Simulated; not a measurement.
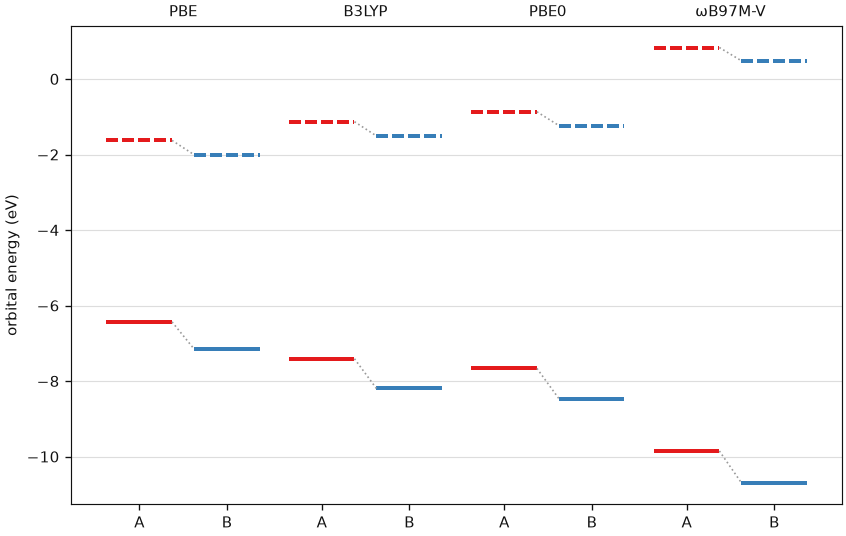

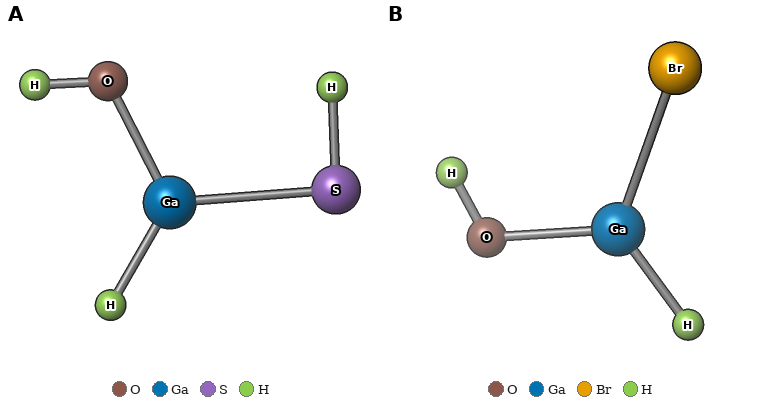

One change: A, GaH₃SO (SMILES [OH][GaH][SH]), becomes B, GaH₂OBr (SMILES [OH][GaH][Br]). SH on Ga is replaced by Br. HOMO (solid) and LUMO (dashed) computed in def2-TZVPP at PBE0-D4/def2-TZVP geometries, both minima by their frequencies, gas phase. Empty levels above zero depend strongly on the basis.

> What does the change do to HOMO and LUMO?

PBE: the HOMO falls by 0.71 eV, the LUMO falls by 0.38 eV, and the separation goes from 4.81 to 5.14 eV. B3LYP: the HOMO falls by 0.79 eV, the LUMO falls by 0.38 eV, and the separation goes from 6.28 to 6.69 eV. PBE0: the HOMO falls by 0.80 eV, the LUMO falls by 0.36 eV, and the separation goes from 6.80 to 7.23 eV. ωB97M-V: the HOMO falls by 0.84 eV, the LUMO falls by 0.35 eV, and the separation goes from 10.69 to 11.17 eV.

> Do the functionals agree on the effect?

They agree on the direction for both levels; the HOMO shift lies between −0.84 and −0.71 eV and the LUMO shift between −0.38 and −0.35 eV, while the separations themselves differ by up to 6.0 eV between functionals.
